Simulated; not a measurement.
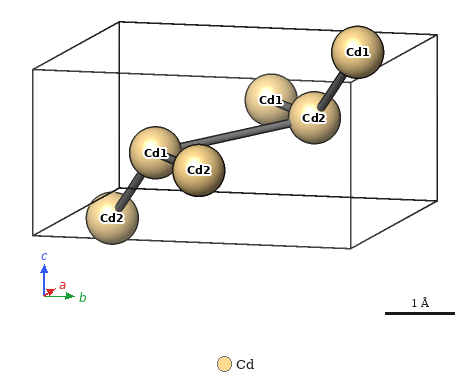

The structure as given in the input (ball-and-stick view of the cell 2 times as large as that of the calculation, set on its symmetry axes, seen at an oblique angle; atoms are numbered from 1 in the order of the input). An atom can appear more than once, as a periodic image.

**Run report: Cd, geometry relaxation**

Cd (I4₁/amd, 2 atoms in the cell), computed with DFT, PBE, PAW with the program's default frozen-core files, scalar-relativistic, no spin polarisation.

Its volume is 0.55 times that of the source entry. It belongs to a series of runs on one base structure; here: shape and atoms relaxed at 0.55 of the volume. Figures and captions count atoms from 1; the log counts them from 0 in places.

**The input**
```yaml
crystal:
  lattice:
    - [-2.4063745946, 2.4063745946, 1.228018821]
    - [2.4063745946, -2.4063745946, 1.228018821]
    - [2.4063745946, 2.4063745946, -1.228018821]
  atoms:
    - { symbol: Cd, position: [-0.375, -0.125, -0.25] }
    - { symbol: Cd, position: [0.375, 0.125, 0.25] }
kpoints:
  mp_grid: { grid: [14, 14, 14] }
scf:
  occupations: { method: fermi_dirac, width: 0.1 }
hamiltonian:
  xc: pbe
  pseudopotentials: { kind: paw }
output:
  forces: true
  stress: true
relax:
  f_tol: 0.005
  max_steps: 30
  cell: { stress_tol: 0.43, fix: [volume] }
```

Machine: 1 thread of Intel Xeon (Sapphire Rapids), 64 GiB of memory available, shared host.

Run as:
```bash
dft run input.yaml --threads 1 --pin off --max-ram 2048MiB --backend cpu --events-out ev --progress --plain --runs-dir out
```

**The program's output**
```
Engine: dft, x86_64-unknown-linux-gnu
Pseudopotentials: kind: paw
Pseudopotential: Cd, paw, valence charge 20, recommended cutoff 420 eV (normal), Cd.paw
Functional definition: PBE
  parameter kappa = 0.804
  parameter beta = 0.06672455060314922
  exchange = pbe_x(kappa = kappa, mu = beta*pi^2/3)
  correlation = pbe_c(beta = beta)
Crystal: 2 atoms, lattice volume = 28.444 Å³
Basis set: ecut = 420 eV, 529 PW (Γ), exchange–correlation on 50×50×50 points (8 copies of the dense FFT grid, shifted against one another)
Bands: 24, of which v1, the nominal top of the filled ones, is band 20 counted from 1 (19 counted from 0)
Symmetry: 16 space group operations
Space group: I41/amd (ITA 141), of the structure as read, at distance tolerance 3.1e-5 Å
k-points: 244 of 2744
Non-local potential: Cd, projectors of the file, l = 0: 3, l = 1: 2, l = 2: 2, l = 3: 1
PAW form: soft (Blöchl's): semilocal exchange-correlation on the pseudo side does not see the compensation charge
PAW one-centre angular grid: Cd, 590 points (default); XC on 64 Gauss nodes
Initial density: superposition of atomic densities (neutral atoms: chi_scale 0, normalization atom), corrected by the library's trained network
Initial wavefunctions: pseudopotential atomic-orbital guess
Functional: x = pbe(κ = 0.804, μ = 0.2195149727645171), c = pbe(β = 0.06672455060314922)
SCF iter   1: F=—  HF=-16504.810004 eV  |F-HF|=—  |Δ(HF+E_count)|=         —  Δρ=2.30e-3  dr2=7.55e-4  ethr=1.77e-3  ⟨swp⟩=5.2  Hψ=22633  notcnv=0
preconditioner: auto → Kerker (q_TF=auto, 2.888 Å⁻¹)  [metal: Δε(μ)=0.015 eV  Ē_g=16.498 eV  σ=0.100 eV  W_gap=0.04  n_scr=16 (ndim 8)  ℏωp=34.1 eV  f_vac=0.000  D(μ)=0.54/eV (n_scr^D=4)]
SCF iter   2: F=—  HF=-16504.809814 eV  |F-HF|=—  |Δ(HF+E_count)|=   1.90e-4  Δρ=1.41e-3  dr2=3.03e-4  ethr=1.89e-6  ⟨swp⟩=2.1  Hψ=10365  notcnv=0
SCF iter   3: F=—  HF=-16504.809648 eV  |F-HF|=—  |Δ(HF+E_count)|=   1.66e-4  Δρ=1.58e-4  dr2=5.33e-6  ethr=7.56e-7  ⟨swp⟩=2.5  Hψ=9461  notcnv=0
SCF iter   4: F=—  HF=-16504.809638 eV  |F-HF|=—  |Δ(HF+E_count)|=   9.95e-6  Δρ=3.72e-5  dr2=2.03e-7  ethr=1.33e-8  ⟨swp⟩=2.4  Hψ=9247  notcnv=0
iter 5 did not close the SCF: its close was put off for the readings that it lacked (scf_convergence_deferred on its scf_iter line)
SCF iter   5: F=-16504.809638 eV  HF=-16504.809638 eV  |F-HF|=2.89e-9  |Δ(HF+E_count)|=   4.42e-8  Δρ=1.00e-5  dr2=1.73e-8  ethr=5.07e-10  ⟨swp⟩=2.2  Hψ=10281  notcnv=0
SCF iter   6: F=-16504.809638 eV  HF=-16504.809638 eV  |F-HF|=5.09e-10  |Δ(HF+E_count)|=   4.58e-9  Δρ=3.11e-6  dr2=1.56e-9  ethr=4.33e-11  ⟨swp⟩=2.0  Hψ=17120  notcnv=0
SCF 1 converged in 6 iterations: F = -16504.809638 eV  dr2 = 1.56e-9
  greatest PAW one-centre occupation: 1.000 electrons in one spin orbital (limit 2), on the Cd atom at site 1 (counted from 0), in its partial waves of l = 0
relax step   1: F+E_penalty+E_count = -16504.80963767 eV  Δ(F+E_penalty+E_count) = +0.000e0 eV  max|allowed force component| = 5.204e-18 eV/Å  Δτ_max = 0.0000 Å  P = +101.847 GPa  Ω = 28.444 Å³  fix = [volume]  reactions: volume +101.847 GPa  (6 SCF iters, dr2 threshold 1.00e-7 eV, accepted)
Basis set: ecut = 420 eV, 537 PW (Γ), exchange–correlation on 50×50×50 points (8 copies of the dense FFT grid, shifted against one another)
Initial density: handed on by an earlier stage of this run
Initial wavefunctions: those handed on with the density
iter 1 solved again at ethr=1.29e-7 eV; its pass at ethr=3.10e-3 eV (dr2=5.15e-5 eV) is discarded
SCF iter   1: F=—  HF=-16504.812530 eV  |F-HF|=—  |Δ(HF+E_count)|=         —  Δρ=5.22e-4  dr2=4.96e-5  ethr=1.29e-7  ⟨swp⟩=2.5  Hψ=34226  notcnv=0
preconditioner: auto → Kerker (q_TF=auto, 2.888 Å⁻¹)  [metal: Δε(μ)=0.027 eV  Ē_g=16.486 eV  σ=0.100 eV  W_gap=0.07  n_scr=16 (ndim 8)  ℏωp=34.1 eV  f_vac=0.000  D(μ)=0.60/eV (n_scr^D=4)]
SCF iter   2: F=—  HF=-16504.812531 eV  |F-HF|=—  |Δ(HF+E_count)|=   2.88e-7  Δρ=3.33e-4  dr2=2.21e-5  ethr=1.24e-7  ⟨swp⟩=1.0  Hψ=5856  notcnv=0
SCF iter   3: F=—  HF=-16504.812531 eV  |F-HF|=—  |Δ(HF+E_count)|=   2.20e-7  Δρ=5.72e-5  dr2=9.96e-7  ethr=5.52e-8  ⟨swp⟩=1.0  Hψ=5856  notcnv=0
SCF iter   4: F=-16504.812531 eV  HF=-16504.812531 eV  |F-HF|=2.83e-8  |Δ(HF+E_count)|=   1.26e-7  Δρ=1.63e-5  dr2=5.83e-8  ethr=5.00e-10  ⟨swp⟩=4.0  Hψ=19327  notcnv=0
SCF 2 converged in 4 iterations: F = -16504.812531 eV  dr2 = 5.83e-8
relax step   2: F+E_penalty+E_count = -16504.81253076 eV  Δ(F+E_penalty+E_count) = -2.893e-3 eV  max|allowed force component| = 3.469e-18 eV/Å  Δτ_max = 0.0000 Å  P = +101.667 GPa  Ω = 28.444 Å³  energy of the carried Pulay correction = -1.329e-5 eV  fix = [volume]  reactions: volume +101.667 GPa  (4 SCF iters, dr2 threshold 2.00e-7 eV, accepted)
Initial wavefunctions: pseudopotential atomic-orbital guess (no wavefunctions were taken with the density)
iter 1 solved again at ethr=1.75e-9 eV; its pass at ethr=3.10e-3 eV (dr2=7.02e-7 eV) is discarded
SCF iter   1: F=—  HF=-16504.812541 eV  |F-HF|=—  |Δ(HF+E_count)|=         —  Δρ=2.90e-5  dr2=7.39e-8  ethr=1.75e-9  ⟨swp⟩=3.6  Hψ=38953  notcnv=0
preconditioner: auto → Kerker (q_TF=auto, 2.888 Å⁻¹)  [metal: Δε(μ)=0.026 eV  Ē_g=16.485 eV  σ=0.100 eV  W_gap=0.07  n_scr=16 (ndim 8)  ℏωp=34.1 eV  f_vac=0.000  D(μ)=0.60/eV (n_scr^D=4)]
SCF iter   2: F=—  HF=-16504.812541 eV  |F-HF|=—  |Δ(HF+E_count)|=   7.62e-9  Δρ=1.60e-5  dr2=2.31e-8  ethr=1.85e-10  ⟨swp⟩=2.0  Hψ=8641  notcnv=0
SCF iter   3: F=-16504.812541 eV  HF=-16504.812541 eV  |F-HF|=1.96e-10  |Δ(HF+E_count)|=   2.07e-8  Δρ=2.40e-6  dr2=1.47e-9  ethr=3.70e-12  ⟨swp⟩=2.6  Hψ=21001  notcnv=0
SCF 3 converged in 3 iterations: F = -16504.812541 eV  dr2 = 1.47e-9
relax step   3: F+E_penalty+E_count = -16504.81254070 eV  Δ(F+E_penalty+E_count) = -9.944e-6 eV  max|allowed force component| = 3.469e-18 eV/Å  Δτ_max = 0.0000 Å  P = +101.667 GPa  Ω = 28.444 Å³  fix = [volume]  reactions: volume +101.667 GPa  stress off target by 1.57e-1 GPa on what of the cell is left free  SCF on the basis re-selected at this cell (its energy is not comparable with the rows above)  (3 SCF iters)
```

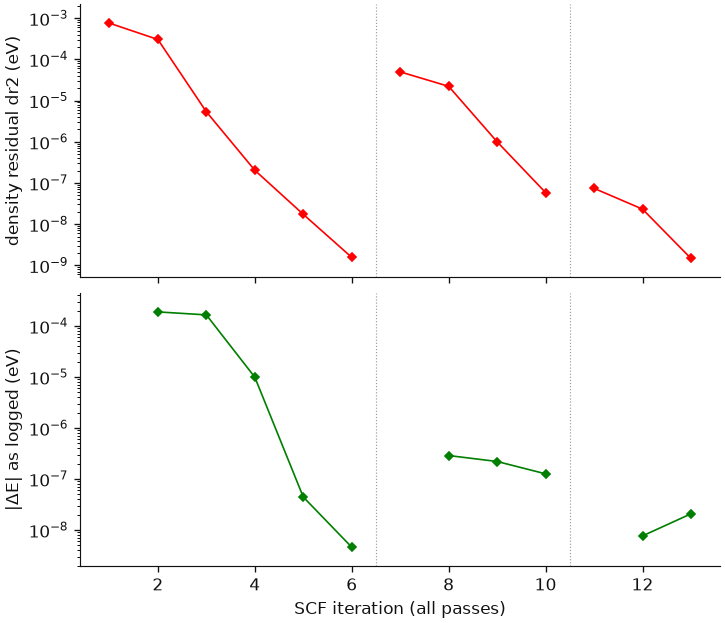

Convergence of the self-consistent field: density residual dr2 and size of the energy change against the SCF iteration. The dotted lines part the SCF passes of the relaxation: geometry steps, rejected trials and re-solves on a re-selected basis. The passes take 6, 4 and 3 iterations.

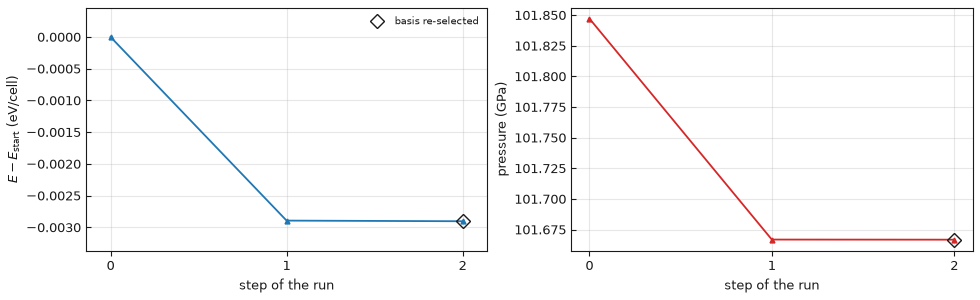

Progress of the relaxation, step by step (the first geometry is step 0 here and step 1 in the log).

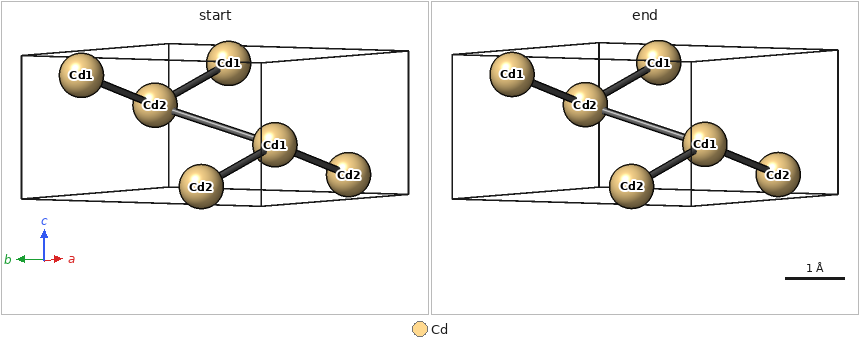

Before (left) and after (right) the relaxation, at one scale (ball-and-stick view of the cell 2 times as large as that of the calculation, set on its symmetry axes, seen at an oblique angle). After 1 geometry step the energy has fallen by 2.9 meV per cell of the calculation. All forces vanish by symmetry, so only the cell relaxes. Pressure: 101.85 GPa at the start and 101.67 GPa at the end. No atom moves by more than 0.005 Å relative to the cell. The drawn cell changes at constant volume: a = b 4.813 → 4.796 Å (−0.3 %), c 2.456 → 2.473 Å (+0.7 %). Among the contacts that change: Cd1–Cd1 2.456 → 2.473 Å, Cd1–Cd2 2.483 → 2.476 Å. The space group stays I4_1/amd (No. 141). A last SCF at the same geometry on a re-selected plane-wave basis shifts the energy by next to nothing (0.0 meV per cell of the calculation). (Atoms are counted from 1 in the order of the input.)

```
basis re-selected at this cell: Δ(F+E_penalty+E_count) = -9.944e-6 eV, ΔP = -0.000 GPa vs the last step (what re-selecting the basis moved, of the pressure what is left beyond the Pulay correction that the steps carried, after the strain that the cell walked since its last selection, with what the two solves' SCF thresholds leave and, on support functions, any second-order correction that the steps lacked; it is no measure of the basis error at this ecutwfc). This SCF's stress stands 1.57e-1 GPa from its target on what of the cell is left free (relax.cell.stress_tol is 4.30e-1 GPa) and its largest allowed force component is 3.47e-18 eV/Å (relax.f_tol is 5.00e-3 eV/Å): within both
SCF converged after 3 iterations
Free energy (F): -16504.812541 eV
Harris-Foulkes:  -16504.812541 eV  (|F-HF|=1.96e-10)
Internal energy: -16504.792968 eV  (E = F + TS)
E sigma→0 (E₀):  -16504.802754 eV
Entropy (-TS):   -0.019572 eV (-9.786 meV/atom)
Fermi energy:    24.947605 eV
--- Per-component energies (eV) ---
  E_band       = -452.580157
  E_kinetic    = 1027.882821
  E_local      = -4544.742475  (includes V_loc(G=0)·N_el)
  E_nonlocal   = 62.925609
  E_hartree    = 2264.665902
  E_xc         = -362.983352
  E_vxc        = -456.410980  (∫ρ·V_xc dr)
  E_paw        = -8161.680856  (= ΣΔE_a)
  E_vpaw       = -1071.568389  (= ΣTr[D̂ρ^β])
  E_aug_tail   = 0.000029  (compensation charges beyond the density's cutoff)
  E_ewald      = -6790.860645
  E_smearing   = -0.019572  (= −TS)
  E_closure    = 0.000000  (closes the sum)
  Σ components = -16504.812541   (vs F -16504.812541, Δ=0.00e0)
--- Forces (eV/Å), atoms counted from 1 ---
  atom   1  Cd    -0.00000000     0.00000000     0.00000000
  atom   2  Cd     0.00000000     0.00000000    -0.00000000
  max |Σ_I F_I| component: 2.08e-17 eV/Å
--- Stress (GPa, compression-positive) ---
      101.745325      -0.000000      -0.000000
       -0.000000     101.745325       0.000000
       -0.000000       0.000000     101.509721
  P = ⅓ Tr σ = 101.6668 GPa (1016.668 kbar)
--- Relaxed structure (2 steps of the walk, 2 accepted, 1 SCFs on fresh bases) ---
  F+E_penalty+E_count = -16504.81254070 eV   max|allowed force component| = 3.469e-18 eV/Å   (the final SCF, on the basis selected at the relaxed cell)
  cell:  # Å, volume = 28.4441 Å³
    - [-2.397999303967005, 2.397999303967005, 1.2366117970818085]
    - [2.397999303967005, -2.397999303967005, 1.2366117970818085]
    - [2.397999303967005, 2.397999303967005, -1.2366117970818085]
  atoms:
    - { symbol: Cd, position: [-0.375, -0.125, -0.24999999999999997] }
    - { symbol: Cd, position: [0.375, 0.125, 0.24999999999999997] }
```

**Trajectory as extended XYZ (Å, eV, eV/Å), 3 frames, from step=1 to step=3**
```
2
Lattice="-2.4064 2.4064 1.2280 2.4064 -2.4064 1.2280 2.4064 2.4064 -1.2280" Properties=species:S:1:pos:R:3:forces:R:3 step=1 energy=-16504.80964 pressure_GPa=101.85
Cd    0.0000   -1.2032   -0.3070    0.0000   0.0000   0.0000
Cd    0.0000    1.2032    0.3070    0.0000   0.0000   0.0000
2
Lattice="-2.3980 2.3980 1.2366 2.3980 -2.3980 1.2366 2.3980 2.3980 -1.2366" Properties=species:S:1:pos:R:3:forces:R:3 step=2 energy=-16504.81253 pressure_GPa=101.67
Cd    0.0000   -1.1990   -0.3092    0.0000   0.0000   0.0000
Cd    0.0000    1.1990    0.3092    0.0000   0.0000   0.0000
2
Lattice="-2.3980 2.3980 1.2366 2.3980 -2.3980 1.2366 2.3980 2.3980 -1.2366" Properties=species:S:1:pos:R:3:forces:R:3 step=3 energy=-16504.81254 pressure_GPa=101.67
Cd    0.0000   -1.1990   -0.3092    0.0000   0.0000   0.0000
Cd    0.0000    1.1990    0.3092    0.0000   0.0000   0.0000
```

**Results in brief**

```csv
quantity,value
outcome,converged
space group (tolerance 0.01 Å),I4₁/amd (141)
electrons treated,40
free energy,−16504.8125 eV
Fermi energy,24.948 eV
pressure,101.67 GPa
final volume,28.44 Å³
largest force (length of the vector) at the end,under 0.001 eV/Å
final cell,"a = 3.610 Å, b = 3.610 Å, c = 3.610 Å, α = 96.74°, β = 96.74°, γ = 139.93°"
wall time,12 s
peak memory,0.47 GiB
```

The cell is under a pressure of 102 GPa at this level, so it is not at its equilibrium volume.
